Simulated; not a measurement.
# 1T-SnSe₂ 4 layers: electron bands in an electric field

1T-SnSe₂ 4 layers; a = 3.836 Å in the plane. Calculated with the PBE functional (a plane-wave cutoff of 420 eV and 12 × 12 × 1 k-points). The field stands at right angles to the layer. Each panel has its zero at its own valence-band top.

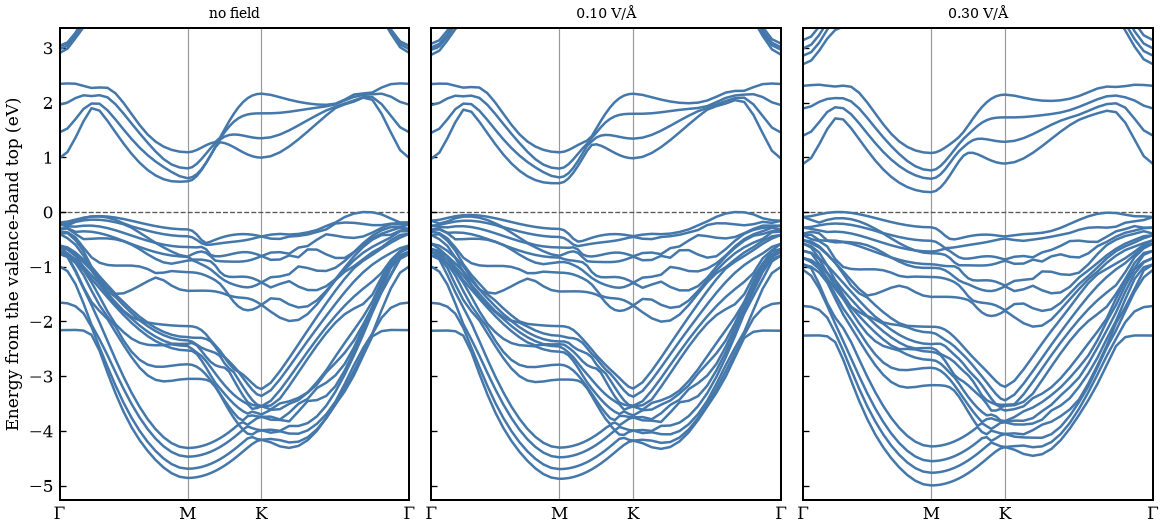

| field | gap on the path (eV) | smallest vertical gap (eV) | valence top | conduction bottom |
| --- | --- | --- | --- | --- |
| no field | 0.55 | 0.86 | between Γ and K (about 31 % of the way from Γ) | between M and Γ (about 6 % of the way from M) |
| 0.10 V/Å | 0.53 | 0.83 | between Γ and K (about 31 % of the way from Γ) | M |
| 0.30 V/Å | 0.36 | 0.64 | between Γ and M (about 25 % of the way from Γ) | M |

The gap on this path is largest with no field, 0.55 eV, and smallest with 0.30 V/Å, 0.36 eV. Spin–orbit coupling is left out.

What the underlying runs cost (PBE-D3(BJ), SnSe2, 12 atoms, k-mesh 12×12×1, cutoff 420 eV), all on 4 threads of Intel Xeon Platinum 8488C (Sapphire Rapids), shared host:

| run | runs | wall time |
| --- | --- | --- |
| SCF, bands and DOS | 1 | 62 s |
| SCF and bands | 2 | 64 to 66 s each |
